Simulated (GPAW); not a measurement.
**Property calculation, with input and output: C3H4Cl**

The run: property calculation of C3H4Cl, multiplicity 2, SMILES Cl[C]1CC1. Method and program: PBE/dzp, UKS, dispersion D4, scalar-relativistic datasets (GPAW 26.7.0).

The geometry comes from this level: GFN2-xTB. Figures and captions count atoms from 1; the log counts them from 0 in places.

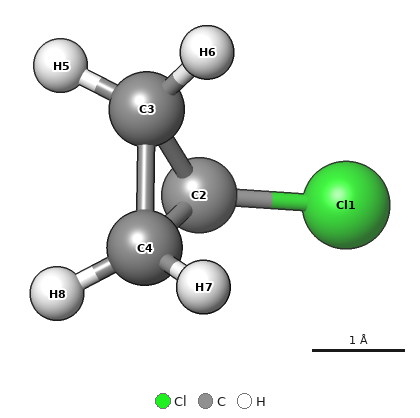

*The input geometry (ball-and-stick view, seen at a tilt; atoms are numbered from 1 in the order of the input).*

Bond lengths as drawn: C–C 1.47 to 1.53 Å, C–Cl 1.69 Å and C–H 1.08 Å.

Results in brief:

```csv
quantity,value
outcome,converged
energy relative to the program's reference atoms,−39.7512 eV
dispersion energy,−0.005340 hartree
basis functions,72
dipole moment,1.15 D
hardware,"1 thread of Arm Neoverse V1, 24 GiB of memory available, shared host"
wall time,30 s
peak memory,1 GiB
```

Input file (molecule_sp.py):
```python
import numpy as np
from ase.calculators.mixing import SumCalculator
from ase.io import read
from ase.units import Debye
from dftd4.ase import DFTD4
from gpaw import GPAW
from gpaw.analyse.hirshfeld import HirshfeldPartitioning

# Set up the molecule
mol = read("molecule.sdf")
mol.center(vacuum=4.5)
mol.set_initial_magnetic_moments([0.25, 0.25, 0.25, 0.25, 0.0, 0.0, 0.0, 0.0])

# Ground state
calculator = GPAW(mode="lcao",
                  xc="PBE",
                  h=0.16,
                  basis="dzp",
                  legacy_gpaw=True,
                  symmetry="off",
                  occupations={"name": "fermi-dirac", "width": 0.0, "fixmagmom": True},
                  maxiter=100,
                  txt="-")
mol.calc = SumCalculator([DFTD4(method="PBE"), calculator])

energy = mol.get_potential_energy()
print(f"Energy = {energy:.5f} eV")
dipole = calculator.get_dipole_moment(mol) / Debye
print(f"Dipole                  {np.linalg.norm(dipole):.3f} D")
hirshfeld = HirshfeldPartitioning(calculator)
charges = hirshfeld.get_charges()
volumes = hirshfeld.get_effective_volume_ratios()
for symbol, q, v in zip(mol.symbols, charges, volumes):
    print(f'{symbol:2} charge {q:7.3f}  volume ratio {v:6.3f}')
```

File molecule.sdf:
```

     RDKit          3D

  8  8  0  0  0  0  0  0  0  0999 V2000
   -2.0582    1.0543   -0.6290 Cl  0  0  0  0  0  0  0  0  0  0  0  0
   -0.8579    0.2861    0.2829 C   0  0  0  0  0  3  0  0  0  0  0  0
    0.5898    0.5288    0.2736 C   0  0  0  0  0  0  0  0  0  0  0  0
    0.0108   -0.8314   -0.1064 C   0  0  0  0  0  0  0  0  0  0  0  0
    1.1043    0.6002    1.2214 H   0  0  0  0  0  0  0  0  0  0  0  0
    1.0231    1.1556   -0.4963 H   0  0  0  0  0  0  0  0  0  0  0  0
    0.0384   -1.1515   -1.1405 H   0  0  0  0  0  0  0  0  0  0  0  0
    0.1498   -1.6421    0.5944 H   0  0  0  0  0  0  0  0  0  0  0  0
  2  1  1  0
  3  2  1  0
  4  3  1  0
  4  2  1  0
  5  3  1  0
  6  3  1  0
  7  4  1  0
  8  4  1  0
M  RAD  1   2   2
M  END
$$$$
```

Launch command:
```bash
python molecule_sp.py
```

What the program printed:
```
___ ___ ___ _ _ _
 |   |   |_  | | | |
 | | | | | . | | | |
 |__ |  _|___|_____|  26.7.0
 |___|_|

units:  Angstrom and eV
cores:  1
OpenMP: False

Versions:
  Python: 3.12.14
  ASE:    3.29.0
  Numpy:  2.5.5
  Scipy:  1.18.1
  Libxc:  7.0.0

        _gpaw.cpython-312-aarch64-linux-gnu.so

Input parameters:
  basis: dzp
  h: 0.16
  maxiter: 100
  mode: lcao
  occupations: {fixmagmom: True,
                name: fermi-dirac,
                width: 0.0}
  symmetry: off
  xc: PBE

System changes: positions, numbers, cell, pbc, initial_charges, initial_magmoms

Initialize ...

species:
  Cl:
    name:    Chlorine
    Z:       17.0
    valence: 7
    core:    10
    charge:  0.0  # [|e|]
    file:    Cl.PBE.gz
    compensation charges:
      type: gauss
      rc: 0.25  # [Å]
      lmax: 2
    cutoffs:
      filter: 1.40  # [Å]
      core: 1.49  # [Å]
    projectors
    | kind |    occ | energy [eV] | rcut [Å] |
    |------|--------|-------------|----------|
    |   3s |  2.000 |     -20.689 |    0.794 |
    |   3p |  5.000 |      -8.594 |    0.794 |
    |    s |        |       6.523 |    0.794 |
    |    p |        |      18.617 |    0.794 |
    |    d |        |       0.000 |    0.794 |

    LCAO basis set for Cl:
      Name: dzp
      File: Cl.dzp.basis.gz
      Number of radial functions: 5
      Number of spherical harmonics: 13
        l=0, rc=5.1719 Bohr: 3s-sz confined orbital
        l=1, rc=6.2656 Bohr: 3p-sz confined orbital
        l=0, rc=2.8281 Bohr: 3s-dz split-valence wave
        l=1, rc=3.5156 Bohr: 3p-dz split-valence wave
        l=2, rc=6.2656 Bohr: d-type Gaussian polarization
      Number of RI-basis functions 0

  C:
    name:    Carbon
    Z:       6.0
    valence: 4
    core:    2
    charge:  0.0  # [|e|]
    file:    C.PBE.gz
    compensation charges:
      type: gauss
      rc: 0.20  # [Å]
      lmax: 2
    cutoffs:
      filter: 1.14  # [Å]
      core: 1.14  # [Å]
    projectors
    | kind |    occ | energy [eV] | rcut [Å] |
    |------|--------|-------------|----------|
    |   2s |  2.000 |     -13.751 |    0.635 |
    |   2p |  2.000 |      -5.284 |    0.635 |
    |    s |        |      13.461 |    0.635 |
    |    p |        |      21.927 |    0.635 |
    |    d |        |       0.000 |    0.635 |

    LCAO basis set for C:
      Name: dzp
      File: C.dzp.basis.gz
      Number of radial functions: 5
      Number of spherical harmonics: 13
        l=0, rc=5.5469 Bohr: 2s-sz confined orbital
        l=1, rc=6.6719 Bohr: 2p-sz confined orbital
        l=0, rc=3.0312 Bohr: 2s-dz split-valence wave
        l=1, rc=3.7500 Bohr: 2p-dz split-valence wave
        l=2, rc=6.6719 Bohr: d-type Gaussian polarization
      Number of RI-basis functions 0

  H:
    name:    Hydrogen
    Z:       1.0
    valence: 1
    core:    0
    charge:  0.0  # [|e|]
    file:    H.PBE.gz
    compensation charges:
      type: gauss
      rc: 0.15  # [Å]
      lmax: 2
    cutoffs:
      filter: 0.85  # [Å]
      core: 0.53  # [Å]
    projectors
    | kind |    occ | energy [eV] | rcut [Å] |
    |------|--------|-------------|----------|
    |   1s |  1.000 |      -6.494 |    0.476 |
    |    s |        |      20.717 |    0.476 |
    |    p |        |       0.000 |    0.476 |

    LCAO basis set for H:
      Name: dzp
      File: H.dzp.basis.gz
      Number of radial functions: 3
      Number of spherical harmonics: 5
        l=0, rc=6.4219 Bohr: 1s-sz confined orbital
        l=0, rc=3.6094 Bohr: 1s-dz split-valence wave
        l=1, rc=6.4219 Bohr: p-type Gaussian polarization
      Number of RI-basis functions 0

Reference energy: -15687.794391  # eV

Spin-polarized calculation.
Initial magnetic moment: 1.000000

Convergence criteria:
 Maximum [total energy] change in last 3 cyles: 0.0005 eV / valence electron
 Maximum integral of absolute [dens]ity change: 0.0001 electrons / valence electron
 Maximum integral of absolute [eigenst]ate change: 4e-08 eV^2 / valence electron
 Maximum number of scf [iter]ations: 100
 (Square brackets indicate name in SCF output, whereas a 'c' in
 the SCF output indicates the quantity has converged.)

Symmetries present (total): 1

  ( 1  0  0)
  ( 0  1  0)
  ( 0  0  1)

1 k-point (Gamma)
1 k-point in the irreducible part of the Brillouin zone
       k-points in crystal coordinates                weights
   0:     0.00000000    0.00000000    0.00000000          1/1

Wave functions: LCAO
  Diagonalizer: Serial LAPACK
  Atomic Correction: dense with blas
  Data-type: float

Occupation numbers: Fixed magnetic moment: 1.000
# Zero width

Eigensolver
   LCAO using direct dense diagonalizer

Densities:
  Coarse grid: 76*72*72 grid
  Fine grid: 152*144*144 grid
  Total Charge: 0.000000

Density mixing:
  Method: fullspin
  Backend: msr1
  Linear mixing parameter: 0.05
  old densities: 10
  Width of damping distribution: 1.1
  Damping of long wavelength oscillations: 1  # (no daming)

Hamiltonian:
  XC and Coulomb potentials evaluated on a 152*144*144 grid
  Using the PBE Exchange-Correlation functional
  Interpolation: tri-quintic (5. degree polynomial)
  Poisson solver: FastPoissonSolver using
    Stencil: 6*3+1=19 point O(h^6) finite-difference Laplacian
    FFT axes: []
    FST axes: [np.int64(1), np.int64(2), np.int64(0)]

XC parameters: PBE with 2 nearest neighbor stencil

Memory estimate:
  Process memory now: 443.14 MiB
  Calculator: 262.37 MiB
    Density: 168.20 MiB
      Arrays: 102.89 MiB
      Localized functions: 7.63 MiB
      Mixer: 57.69 MiB
    Hamiltonian: 77.04 MiB
      Arrays: 76.44 MiB
      XC: 0.00 MiB
      Poisson: 0.00 MiB
      vbar: 0.59 MiB
    Wavefunctions: 17.13 MiB
      C [qnM]: 0.01 MiB
      S, T [2 x qmm]: 0.08 MiB
      P [aqMi]: 0.00 MiB
      BasisFunctions: 17.03 MiB
      Eigensolver: 0.00 MiB

Total number of cores used: 1

Number of atoms: 8
Number of atomic orbitals: 72
Number of bands in calculation: 19
Number of valence electrons: 23
Bands to converge: occupied

... initialized

Initializing position-dependent things.

Density initialized from atomic densities
        .-----------------------------.
       /|                             |
      / |                             |
     /  |                             |
    /   |                             |
   /    |                             |
  /     |                             |
 *      |                             |
 |      |                             |
 |      |               H             |
 |      |          C   CH             |
 |      |       Cl  H                 |
 |      |           H                 |
 |      |                             |
 |      .-----------------------------.
 |     /                             /
 |    /                             /
 |   /                             /
 |  /                             /
 | /                             /
 |/                             /
 *-----------------------------*

Atomic positions and initial magnetic moments

Positions:
   0 Cl     4.500000    7.196400    5.011500    ( 0.0000,  0.0000,  0.2500)
   1 C      5.700300    6.428200    5.923400    ( 0.0000,  0.0000,  0.2500)
   2 C      7.148000    6.670900    5.914100    ( 0.0000,  0.0000,  0.2500)
   3 C      6.569000    5.310700    5.534100    ( 0.0000,  0.0000,  0.2500)
   4 H      7.662500    6.742300    6.861900    ( 0.0000,  0.0000,  0.0000)
   5 H      7.581300    7.297700    5.144200    ( 0.0000,  0.0000,  0.0000)
   6 H      6.596600    4.990600    4.500000    ( 0.0000,  0.0000,  0.0000)
   7 H      6.708000    4.500000    6.234900    ( 0.0000,  0.0000,  0.0000)

Unit cell:
           periodic     x           y           z      points  spacing
  1. axis:    no    12.162500    0.000000    0.000000    76     0.1600
  2. axis:    no     0.000000   11.797700    0.000000    72     0.1639
  3. axis:    no     0.000000    0.000000   11.361900    72     0.1578

  Lengths:  12.162500  11.797700  11.361900
  Angles:   90.000000  90.000000  90.000000

Effective grid spacing dv^(1/3) = 0.1605

iter:   1 00:00:04   -41.125446        c          +0.9985
iter:   2 00:00:06   -40.726779        c -0.80    +0.9986
iter:   3 00:00:08   -39.603282        c -0.83    +0.9994
iter:   4 00:00:09   -39.602849        c -1.31    +0.9999
iter:   5 00:00:11   -39.605126c       c -1.96    +1.0000
iter:   6 00:00:13   -39.605734c       c -2.24    +1.0000
iter:   7 00:00:15   -39.605936c       c -2.66    +1.0000
iter:   8 00:00:17   -39.605938c       c -3.08    +1.0000
iter:   9 00:00:18   -39.605939c       c -3.58    +1.0000
iter:  10 00:00:20   -39.605940c       c -3.90    +1.0000
iter:  11 00:00:22   -39.605940c       c -4.35c   +1.0000

Converged after 11 iterations.

Dipole moment: (0.219638, -0.081385, -0.045258) |e|*Ang

Total magnetic moment: (0.000000, 0.000000, 1.000000)
Local magnetic moments:
   0 Cl ( 0.000000,  0.000000,  0.060807)
   1 C  ( 0.000000,  0.000000,  0.279993)
   2 C  ( 0.000000,  0.000000,  0.006801)
   3 C  ( 0.000000,  0.000000,  0.006886)
   4 H  ( 0.000000,  0.000000,  0.010383)
   5 H  ( 0.000000,  0.000000,  0.005713)
   6 H  ( 0.000000,  0.000000,  0.005716)
   7 H  ( 0.000000,  0.000000,  0.010383)

Energy contributions relative to reference atoms: (reference = -15687.794391)

Kinetic:        +39.018799
Potential:      -38.722330
External:        +0.000000
XC:             -40.030338
Entropy (-ST):   +0.000000
Local:           +0.127929
SIC:             +0.000000
--------------------------
Free energy:    -39.605940
Extrapolated:   -39.605940

Spin contamination: 0.025121 electrons
                   Up                     Down
 Band  Eigenvalues  Occupancy  Eigenvalues  Occupancy
    0    -22.58986    1.00000    -22.32687    1.00000
    1    -20.59303    1.00000    -20.46906    1.00000
    2    -15.24613    1.00000    -15.16612    1.00000
    3    -13.89615    1.00000    -13.58100    1.00000
    4    -12.19540    1.00000    -12.02951    1.00000
    5    -11.68065    1.00000    -11.34039    1.00000
    6     -9.24124    1.00000     -9.14205    1.00000
    7     -8.97313    1.00000     -8.81599    1.00000
    8     -8.30678    1.00000     -7.98671    1.00000
    9     -8.05195    1.00000     -7.79699    1.00000
   10     -6.47281    1.00000     -6.33677    1.00000
   11     -4.65832    1.00000     -2.85862    0.00000
   12      0.55590    0.00000      0.88553    0.00000
   13      2.15252    0.00000      2.23615    0.00000
   14      2.49822    0.00000      2.63178    0.00000
   15      3.18709    0.00000      3.37808    0.00000
   16      3.37569    0.00000      3.53103    0.00000
   17      4.93888    0.00000      4.99151    0.00000
   18      5.69150    0.00000      5.95161    0.00000

Fermi levels: -1.15136, -3.75847

Energy = -39.75125 eV
Dipole                  1.146 D
Cl charge   0.000  volume ratio  1.006
C  charge  -0.018  volume ratio  0.961
C  charge  -0.072  volume ratio  0.883
C  charge  -0.072  volume ratio  0.883
H  charge   0.042  volume ratio  0.694
H  charge   0.039  volume ratio  0.709
H  charge   0.039  volume ratio  0.709
H  charge   0.042  volume ratio  0.694
```
